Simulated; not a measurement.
Molecular dynamics, with input and output: ZnH$_{2}$ClOF (part 1 of 4)

The run: molecular dynamics of ZnH$_{2}$ClOF. Method and program: RKS PBE0-D4/def2-SVP.

It belongs to a series of runs on one base structure; here: dynamics from the highest image of the converged band.

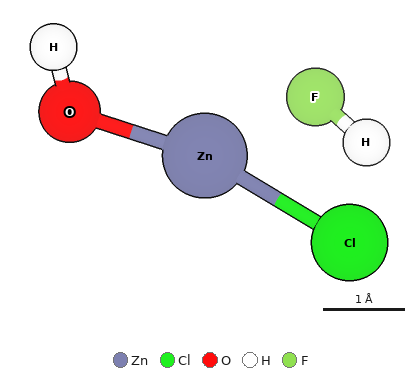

**Figure 1.** The input geometry (ball-and-stick view, seen at an oblique angle). Sticks mark near contacts.

Input:
```yaml
crystal:
  periodic: [false, false, false]
  atoms:
    - { symbol: Zn, position_ang: [-0.011338, -0.094444, 0.088354] }
    - { symbol: Cl, position_ang: [0.333283, 0.055982, 2.22295] }
    - { symbol: O, position_ang: [0.165295, -0.015771, -1.676384] }
    - { symbol: H, position_ang: [0.341223, -0.859457, -2.103511] }
    - { symbol: F, position_ang: [-2.115009, -0.348476, 0.843031] }
    - { symbol: H, position_ang: [-1.720255, -0.246734, 1.698162] }
basis:
  gaussian: { orbitals: def2-SVP }
hamiltonian:
  xc: pbe0
  dispersion: d4
md:
  timestep: 0.5
  n_steps: 200
  ensemble: nve
  temperature: 300.0
  initial_velocities: maxwell_boltzmann
  seed: 7323
```

Hardware: 2 threads of Arm Neoverse V1, 24 GiB of memory available, shared host.

Command:
```bash
dft run input.yaml --threads 2 --pin off --max-ram 3072MiB --backend cpu --events-out ev --progress --plain --runs-dir out
```

What the program printed:
```
Engine: dft, aarch64-unknown-linux-gnu
Functional definition: PBE0
  parameter a = 0.25
  parameter kappa = 0.804
  parameter beta = 0.06672455060314922
  exchange = (1 - a)*pbe_x(kappa = kappa, mu = beta*pi^2/3) + a*exact_x
  correlation = pbe_c(beta = beta)
877 factors; integrals over basis functions are off by at most 4.4e-4 eV
mean field evaluation 1: about -65703.6054 eV, gradient 6.4e1 eV
mean field evaluation 2: about -65677.1156 eV, gradient 1.3e2 eV
mean field evaluation 4: about -65710.4913 eV, gradient 8.0e0 eV
mean field evaluation 8: about -65710.6681 eV, gradient 7.0e-2 eV
mean field evaluation 16: about -65710.6681 eV, gradient 6.9e-6 eV
mean field -65710.66810059 eV, -2414.8225124061 hartree, gradient 6.9e-6 eV, S^2 0.000000; 0 other end points of the search recorded, 0 dependent functions left out
the calculation of the forces begins
reference -65710.66813375 eV, -2414.8225136248 hartree; 33, 33 occupied and 54, 54 virtual orbitals, 877 factors
md step     0: t =     0.00 fs  T =   300.0 K  F+E_penalty+E_count = -65710.75077348 eV  E_kin = 0.155112 eV  conserved = -65710.59566148 eV  (27 SCF iters)
these checks for a lower state are left out or cut short: starts, cluster_reference, orbital_swaps, neighbouring_geometries, increment
877 factors; integrals over basis functions are off by at most 4.5e-4 eV
mean field -65710.66272105 eV, -2414.8223147117 hartree, gradient 2.6e-5 eV, S^2 0.000000; 0 other end points of the search recorded, 0 dependent functions left out
the calculation of the forces begins
reference -65710.66275427 eV, -2414.8223159326 hartree; 33, 33 occupied and 54, 54 virtual orbitals, 877 factors
md step     1: t =     0.50 fs  T =   290.0 K  F+E_penalty+E_count = -65710.74540672 eV  E_kin = 0.149929 eV  conserved = -65710.59547810 eV  (32 SCF iters)
[... from here on the SCF iterations and repeated set-up lines of each step are left out, up to the last step ...]
md step     2: t =     1.00 fs  T =   264.5 K  F+E_penalty+E_count = -65710.73183384 eV  E_kin = 0.136734 eV  conserved = -65710.59510008 eV  (32 SCF iters)
md step     3: t =     1.50 fs  T =   234.3 K  F+E_penalty+E_count = -65710.71585748 eV  E_kin = 0.121152 eV  conserved = -65710.59470540 eV  (32 SCF iters)
md step     4: t =     2.00 fs  T =   211.2 K  F+E_penalty+E_count = -65710.70365015 eV  E_kin = 0.109212 eV  conserved = -65710.59443792 eV  (32 SCF iters)
md step     5: t =     2.50 fs  T =   203.2 K  F+E_penalty+E_count = -65710.69943791 eV  E_kin = 0.105059 eV  conserved = -65710.59437889 eV  (25 SCF iters)
md step     6: t =     3.00 fs  T =   212.0 K  F+E_penalty+E_count = -65710.70415562 eV  E_kin = 0.109611 eV  conserved = -65710.59454469 eV  (25 SCF iters)
md step     7: t =     3.50 fs  T =   232.7 K  F+E_penalty+E_count = -65710.71517790 eV  E_kin = 0.120291 eV  conserved = -65710.59488704 eV  (32 SCF iters)
md step     8: t =     4.00 fs  T =   255.0 K  F+E_penalty+E_count = -65710.72713250 eV  E_kin = 0.131840 eV  conserved = -65710.59529248 eV  (32 SCF iters)
md step     9: t =     4.50 fs  T =   267.2 K  F+E_penalty+E_count = -65710.73376583 eV  E_kin = 0.138172 eV  conserved = -65710.59559420 eV  (32 SCF iters)
md step    10: t =     5.00 fs  T =   261.0 K  F+E_penalty+E_count = -65710.73058634 eV  E_kin = 0.134962 eV  conserved = -65710.59562424 eV  (32 SCF iters)
md step    11: t =     5.50 fs  T =   236.2 K  F+E_penalty+E_count = -65710.71741300 eV  E_kin = 0.122102 eV  conserved = -65710.59531139 eV  (32 SCF iters)
md step    12: t =     6.00 fs  T =   202.2 K  F+E_penalty+E_count = -65710.69931361 eV  E_kin = 0.104534 eV  conserved = -65710.59477987 eV  (32 SCF iters)
md step    13: t =     6.50 fs  T =   174.5 K  F+E_penalty+E_count = -65710.68455514 eV  E_kin = 0.090219 eV  conserved = -65710.59433598 eV  (32 SCF iters)
md step    14: t =     7.00 fs  T =   165.6 K  F+E_penalty+E_count = -65710.67992332 eV  E_kin = 0.085645 eV  conserved = -65710.59427796 eV  (25 SCF iters)
md step    15: t =     7.50 fs  T =   177.3 K  F+E_penalty+E_count = -65710.68630192 eV  E_kin = 0.091652 eV  conserved = -65710.59464967 eV  (25 SCF iters)
md step    16: t =     8.00 fs  T =   198.9 K  F+E_penalty+E_count = -65710.69804555 eV  E_kin = 0.102853 eV  conserved = -65710.59519299 eV  (32 SCF iters)
md step    17: t =     8.50 fs  T =   215.1 K  F+E_penalty+E_count = -65710.70679741 eV  E_kin = 0.111234 eV  conserved = -65710.59556359 eV  (27 SCF iters)
md step    18: t =     9.00 fs  T =   214.8 K  F+E_penalty+E_count = -65710.70666270 eV  E_kin = 0.111081 eV  conserved = -65710.59558189 eV  (31 SCF iters)
md step    19: t =     9.50 fs  T =   196.8 K  F+E_penalty+E_count = -65710.69705980 eV  E_kin = 0.101762 eV  conserved = -65710.59529763 eV  (32 SCF iters)
md step    20: t =    10.00 fs  T =   168.7 K  F+E_penalty+E_count = -65710.68213554 eV  E_kin = 0.087245 eV  conserved = -65710.59489027 eV  (32 SCF iters)
md step    21: t =    10.50 fs  T =   142.2 K  F+E_penalty+E_count = -65710.66808970 eV  E_kin = 0.073545 eV  conserved = -65710.59454476 eV  (32 SCF iters)
md step    22: t =    11.00 fs  T =   127.5 K  F+E_penalty+E_count = -65710.66027994 eV  E_kin = 0.065897 eV  conserved = -65710.59438273 eV  (25 SCF iters)
md step    23: t =    11.50 fs  T =   129.2 K  F+E_penalty+E_count = -65710.66124475 eV  E_kin = 0.066799 eV  conserved = -65710.59444615 eV  (24 SCF iters)
md step    24: t =    12.00 fs  T =   145.6 K  F+E_penalty+E_count = -65710.66999109 eV  E_kin = 0.075288 eV  conserved = -65710.59470262 eV  (25 SCF iters)
md step    25: t =    12.50 fs  T =   169.1 K  F+E_penalty+E_count = -65710.68250581 eV  E_kin = 0.087450 eV  conserved = -65710.59505577 eV  (31 SCF iters)
md step    26: t =    13.00 fs  T =   189.4 K  F+E_penalty+E_count = -65710.69331200 eV  E_kin = 0.097947 eV  conserved = -65710.59536472 eV  (32 SCF iters)
md step    27: t =    13.50 fs  T =   197.7 K  F+E_penalty+E_count = -65710.69770920 eV  E_kin = 0.102223 eV  conserved = -65710.59548670 eV  (32 SCF iters)
md step    28: t =    14.00 fs  T =   190.8 K  F+E_penalty+E_count = -65710.69398118 eV  E_kin = 0.098637 eV  conserved = -65710.59534425 eV  (32 SCF iters)
md step    29: t =    14.50 fs  T =   173.2 K  F+E_penalty+E_count = -65710.68452058 eV  E_kin = 0.089533 eV  conserved = -65710.59498782 eV  (32 SCF iters)
md step    30: t =    15.00 fs  T =   155.4 K  F+E_penalty+E_count = -65710.67496003 eV  E_kin = 0.080360 eV  conserved = -65710.59460005 eV  (32 SCF iters)
md step    31: t =    15.50 fs  T =   148.8 K  F+E_penalty+E_count = -65710.67131858 eV  E_kin = 0.076910 eV  conserved = -65710.59440862 eV  (32 SCF iters)
md step    32: t =    16.00 fs  T =   158.6 K  F+E_penalty+E_count = -65710.67654064 eV  E_kin = 0.082001 eV  conserved = -65710.59453937 eV  (32 SCF iters)
md step    33: t =    16.50 fs  T =   181.3 K  F+E_penalty+E_count = -65710.68863564 eV  E_kin = 0.093723 eV  conserved = -65710.59491312 eV  (32 SCF iters)
md step    34: t =    17.00 fs  T =   206.2 K  F+E_penalty+E_count = -65710.70188486 eV  E_kin = 0.106590 eV  conserved = -65710.59529498 eV  (32 SCF iters)
md step    35: t =    17.50 fs  T =   222.2 K  F+E_penalty+E_count = -65710.71035401 eV  E_kin = 0.114885 eV  conserved = -65710.59546917 eV  (28 SCF iters)
md step    36: t =    18.00 fs  T =   224.0 K  F+E_penalty+E_count = -65710.71117369 eV  E_kin = 0.115798 eV  conserved = -65710.59537558 eV  (32 SCF iters)
md step    37: t =    18.50 fs  T =   213.6 K  F+E_penalty+E_count = -65710.70554635 eV  E_kin = 0.110439 eV  conserved = -65710.59510749 eV  (32 SCF iters)
md step    38: t =    19.00 fs  T =   198.4 K  F+E_penalty+E_count = -65710.69742452 eV  E_kin = 0.102607 eV  conserved = -65710.59481800 eV  (32 SCF iters)
md step    39: t =    19.50 fs  T =   186.8 K  F+E_penalty+E_count = -65710.69119553 eV  E_kin = 0.096564 eV  conserved = -65710.59463187 eV  (32 SCF iters)
md step    40: t =    20.00 fs  T =   184.0 K  F+E_penalty+E_count = -65710.68972296 eV  E_kin = 0.095118 eV  conserved = -65710.59460518 eV  (31 SCF iters)
md step    41: t =    20.50 fs  T =   190.9 K  F+E_penalty+E_count = -65710.69342859 eV  E_kin = 0.098706 eV  conserved = -65710.59472214 eV  (32 SCF iters)
md step    42: t =    21.00 fs  T =   204.2 K  F+E_penalty+E_count = -65710.70050909 eV  E_kin = 0.105598 eV  conserved = -65710.59491156 eV  (32 SCF iters)
md step    43: t =    21.50 fs  T =   218.5 K  F+E_penalty+E_count = -65710.70803355 eV  E_kin = 0.112956 eV  conserved = -65710.59507802 eV  (32 SCF iters)
md step    44: t =    22.00 fs  T =   228.7 K  F+E_penalty+E_count = -65710.71341365 eV  E_kin = 0.118266 eV  conserved = -65710.59514778 eV  (32 SCF iters)
md step    45: t =    22.50 fs  T =   232.9 K  F+E_penalty+E_count = -65710.71552376 eV  E_kin = 0.120410 eV  conserved = -65710.59511343 eV  (32 SCF iters)
md step    46: t =    23.00 fs  T =   231.7 K  F+E_penalty+E_count = -65710.71481326 eV  E_kin = 0.119775 eV  conserved = -65710.59503824 eV  (32 SCF iters)
md step    47: t =    23.50 fs  T =   227.0 K  F+E_penalty+E_count = -65710.71238153 eV  E_kin = 0.117384 eV  conserved = -65710.59499704 eV  (32 SCF iters)
md step    48: t =    24.00 fs  T =   220.3 K  F+E_penalty+E_count = -65710.70888746 eV  E_kin = 0.113885 eV  conserved = -65710.59500247 eV  (32 SCF iters)
md step    49: t =    24.50 fs  T =   211.5 K  F+E_penalty+E_count = -65710.70433758 eV  E_kin = 0.109334 eV  conserved = -65710.59500356 eV  (32 SCF iters)
md step    50: t =    25.00 fs  T =   200.8 K  F+E_penalty+E_count = -65710.69877701 eV  E_kin = 0.103816 eV  conserved = -65710.59496062 eV  (32 SCF iters)
md step    51: t =    25.50 fs  T =   189.5 K  F+E_penalty+E_count = -65710.69285272 eV  E_kin = 0.097957 eV  conserved = -65710.59489618 eV  (32 SCF iters)
md step    52: t =    26.00 fs  T =   179.2 K  F+E_penalty+E_count = -65710.68752629 eV  E_kin = 0.092667 eV  conserved = -65710.59485949 eV  (32 SCF iters)
md step    53: t =    26.50 fs  T =   171.2 K  F+E_penalty+E_count = -65710.68338433 eV  E_kin = 0.088519 eV  conserved = -65710.59486574 eV  (29 SCF iters)
md step    54: t =    27.00 fs  T =   165.4 K  F+E_penalty+E_count = -65710.68038368 eV  E_kin = 0.085494 eV  conserved = -65710.59488949 eV  (32 SCF iters)
md step    55: t =    27.50 fs  T =   161.0 K  F+E_penalty+E_count = -65710.67815829 eV  E_kin = 0.083252 eV  conserved = -65710.59490587 eV  (33 SCF iters)
md step    56: t =    28.00 fs  T =   157.5 K  F+E_penalty+E_count = -65710.67635578 eV  E_kin = 0.081438 eV  conserved = -65710.59491766 eV  (33 SCF iters)
md step    57: t =    28.50 fs  T =   154.1 K  F+E_penalty+E_count = -65710.67462258 eV  E_kin = 0.079680 eV  conserved = -65710.59494300 eV  (32 SCF iters)
md step    58: t =    29.00 fs  T =   149.7 K  F+E_penalty+E_count = -65710.67239318 eV  E_kin = 0.077408 eV  conserved = -65710.59498494 eV  (32 SCF iters)
md step    59: t =    29.50 fs  T =   142.9 K  F+E_penalty+E_count = -65710.66890728 eV  E_kin = 0.073894 eV  conserved = -65710.59501317 eV  (32 SCF iters)
md step    60: t =    30.00 fs  T =   132.9 K  F+E_penalty+E_count = -65710.66370379 eV  E_kin = 0.068728 eV  conserved = -65710.59497557 eV  (31 SCF iters)
md step    61: t =    30.50 fs  T =   121.0 K  F+E_penalty+E_count = -65710.65739836 eV  E_kin = 0.062559 eV  conserved = -65710.59483899 eV  (32 SCF iters)
md step    62: t =    31.00 fs  T =   111.2 K  F+E_penalty+E_count = -65710.65212062 eV  E_kin = 0.057482 eV  conserved = -65710.59463843 eV  (32 SCF iters)
md step    63: t =    31.50 fs  T =   109.1 K  F+E_penalty+E_count = -65710.65091741 eV  E_kin = 0.056432 eV  conserved = -65710.59448550 eV  (25 SCF iters)
md step    64: t =    32.00 fs  T =   119.0 K  F+E_penalty+E_count = -65710.65605122 eV  E_kin = 0.061547 eV  conserved = -65710.59450387 eV  (25 SCF iters)
md step    65: t =    32.50 fs  T =   140.1 K  F+E_penalty+E_count = -65710.66718014 eV  E_kin = 0.072452 eV  conserved = -65710.59472789 eV  (32 SCF iters)
md step    66: t =    33.00 fs  T =   166.0 K  F+E_penalty+E_count = -65710.68088783 eV  E_kin = 0.085828 eV  conserved = -65710.59505995 eV  (32 SCF iters)
md step    67: t =    33.50 fs  T =   187.3 K  F+E_penalty+E_count = -65710.69217049 eV  E_kin = 0.096840 eV  conserved = -65710.59533047 eV  (32 SCF iters)
md step    68: t =    34.00 fs  T =   196.5 K  F+E_penalty+E_count = -65710.69700020 eV  E_kin = 0.101597 eV  conserved = -65710.59540300 eV  (32 SCF iters)
md step    69: t =    34.50 fs  T =   191.8 K  F+E_penalty+E_count = -65710.69440777 eV  E_kin = 0.099167 eV  conserved = -65710.59524125 eV  (32 SCF iters)
md step    70: t =    35.00 fs  T =   178.2 K  F+E_penalty+E_count = -65710.68703406 eV  E_kin = 0.092116 eV  conserved = -65710.59491803 eV  (32 SCF iters)
md step    71: t =    35.50 fs  T =   165.2 K  F+E_penalty+E_count = -65710.67997878 eV  E_kin = 0.085395 eV  conserved = -65710.59458388 eV  (32 SCF iters)
md step    72: t =    36.00 fs  T =   162.6 K  F+E_penalty+E_count = -65710.67845386 eV  E_kin = 0.084051 eV  conserved = -65710.59440310 eV  (29 SCF iters)
md step    73: t =    36.50 fs  T =   175.6 K  F+E_penalty+E_count = -65710.68525998 eV  E_kin = 0.090789 eV  conserved = -65710.59447132 eV  (32 SCF iters)
md step    74: t =    37.00 fs  T =   202.3 K  F+E_penalty+E_count = -65710.69933777 eV  E_kin = 0.104577 eV  conserved = -65710.59476094 eV  (32 SCF iters)
md step    75: t =    37.50 fs  T =   234.1 K  F+E_penalty+E_count = -65710.71619321 eV  E_kin = 0.121055 eV  conserved = -65710.59513801 eV  (32 SCF iters)
md step    76: t =    38.00 fs  T =   260.2 K  F+E_penalty+E_count = -65710.72994740 eV  E_kin = 0.134512 eV  conserved = -65710.59543534 eV  (32 SCF iters)
md step    77: t =    38.50 fs  T =   271.6 K  F+E_penalty+E_count = -65710.73592939 eV  E_kin = 0.140403 eV  conserved = -65710.59552622 eV  (32 SCF iters)
md step    78: t =    39.00 fs  T =   265.5 K  F+E_penalty+E_count = -65710.73266646 eV  E_kin = 0.137296 eV  conserved = -65710.59537005 eV  (32 SCF iters)
md step    79: t =    39.50 fs  T =   246.6 K  F+E_penalty+E_count = -65710.72252018 eV  E_kin = 0.127488 eV  conserved = -65710.59503230 eV  (32 SCF iters)
md step    80: t =    40.00 fs  T =   224.3 K  F+E_penalty+E_count = -65710.71065829 eV  E_kin = 0.115989 eV  conserved = -65710.59466881 eV  (32 SCF iters)
md step    81: t =    40.50 fs  T =   209.3 K  F+E_penalty+E_count = -65710.70265258 eV  E_kin = 0.108198 eV  conserved = -65710.59445419 eV  (32 SCF iters)
md step    82: t =    41.00 fs  T =   207.6 K  F+E_penalty+E_count = -65710.70182547 eV  E_kin = 0.107347 eV  conserved = -65710.59447897 eV  (32 SCF iters)
md step    83: t =    41.50 fs  T =   218.9 K  F+E_penalty+E_count = -65710.70786705 eV  E_kin = 0.113167 eV  conserved = -65710.59469955 eV  (32 SCF iters)
md step    84: t =    42.00 fs  T =   236.9 K  F+E_penalty+E_count = -65710.71745284 eV  E_kin = 0.122464 eV  conserved = -65710.59498858 eV  (32 SCF iters)
md step    85: t =    42.50 fs  T =   253.2 K  F+E_penalty+E_count = -65710.72615344 eV  E_kin = 0.130925 eV  conserved = -65710.59522844 eV  (32 SCF iters)
md step    86: t =    43.00 fs  T =   260.9 K  F+E_penalty+E_count = -65710.73027882 eV  E_kin = 0.134920 eV  conserved = -65710.59535836 eV  (32 SCF iters)
md step    87: t =    43.50 fs  T =   256.4 K  F+E_penalty+E_count = -65710.72791302 eV  E_kin = 0.132556 eV  conserved = -65710.59535726 eV  (33 SCF iters)
md step    88: t =    44.00 fs  T =   240.0 K  F+E_penalty+E_count = -65710.71930507 eV  E_kin = 0.124090 eV  conserved = -65710.59521499 eV  (33 SCF iters)
md step    89: t =    44.50 fs  T =   216.7 K  F+E_penalty+E_count = -65710.70697736 eV  E_kin = 0.112033 eV  conserved = -65710.59494484 eV  (33 SCF iters)
md step    90: t =    45.00 fs  T =   194.8 K  F+E_penalty+E_count = -65710.69536911 eV  E_kin = 0.100737 eV  conserved = -65710.59463179 eV  (29 SCF iters)
md step    91: t =    45.50 fs  T =   183.6 K  F+E_penalty+E_count = -65710.68939099 eV  E_kin = 0.094948 eV  conserved = -65710.59444284 eV  (33 SCF iters)
md step    92: t =    46.00 fs  T =   188.3 K  F+E_penalty+E_count = -65710.69187109 eV  E_kin = 0.097342 eV  conserved = -65710.59452925 eV  (33 SCF iters)
md step    93: t =    46.50 fs  T =   206.0 K  F+E_penalty+E_count = -65710.70137280 eV  E_kin = 0.106494 eV  conserved = -65710.59487857 eV  (33 SCF iters)
md step    94: t =    47.00 fs  T =   226.7 K  F+E_penalty+E_count = -65710.71247467 eV  E_kin = 0.117193 eV  conserved = -65710.59528163 eV  (33 SCF iters)
md step    95: t =    47.50 fs  T =   238.7 K  F+E_penalty+E_count = -65710.71891402 eV  E_kin = 0.123432 eV  conserved = -65710.59548194 eV  (32 SCF iters)
md step    96: t =    48.00 fs  T =   236.1 K  F+E_penalty+E_count = -65710.71742585 eV  E_kin = 0.122057 eV  conserved = -65710.59536857 eV  (32 SCF iters)
md step    97: t =    48.50 fs  T =   221.3 K  F+E_penalty+E_count = -65710.70945460 eV  E_kin = 0.114411 eV  conserved = -65710.59504338 eV  (32 SCF iters)
md step    98: t =    49.00 fs  T =   203.1 K  F+E_penalty+E_count = -65710.69971562 eV  E_kin = 0.104992 eV  conserved = -65710.59472356 eV  (32 SCF iters)
md step    99: t =    49.50 fs  T =   190.3 K  F+E_penalty+E_count = -65710.69299447 eV  E_kin = 0.098418 eV  conserved = -65710.59457689 eV  (32 SCF iters)
md step   100: t =    50.00 fs  T =   187.6 K  F+E_penalty+E_count = -65710.69160642 eV  E_kin = 0.096983 eV  conserved = -65710.59462373 eV  (32 SCF iters)
md step   101: t =    50.50 fs  T =   193.8 K  F+E_penalty+E_count = -65710.69498481 eV  E_kin = 0.100213 eV  conserved = -65710.59477205 eV  (32 SCF iters)
md step   102: t =    51.00 fs  T =   205.1 K  F+E_penalty+E_count = -65710.70096179 eV  E_kin = 0.106040 eV  conserved = -65710.59492173 eV  (33 SCF iters)
md step   103: t =    51.50 fs  T =   217.1 K  F+E_penalty+E_count = -65710.70726184 eV  E_kin = 0.112231 eV  conserved = -65710.59503047 eV  (33 SCF iters)
md step   104: t =    52.00 fs  T =   226.5 K  F+E_penalty+E_count = -65710.71221435 eV  E_kin = 0.117112 eV  conserved = -65710.59510228 eV  (33 SCF iters)
md step   105: t =    52.50 fs  T =   231.4 K  F+E_penalty+E_count = -65710.71478360 eV  E_kin = 0.119644 eV  conserved = -65710.59513980 eV  (33 SCF iters)
md step   106: t =    53.00 fs  T =   231.0 K  F+E_penalty+E_count = -65710.71457278 eV  E_kin = 0.119456 eV  conserved = -65710.59511655 eV  (33 SCF iters)
```

Run time: the PBE0-D4/def2-SVP dynamics run behind this (6 atoms in its input) needed 6.7 min on 2 threads of Arm Neoverse V1. The machine was shared with other jobs. The program was a development build.
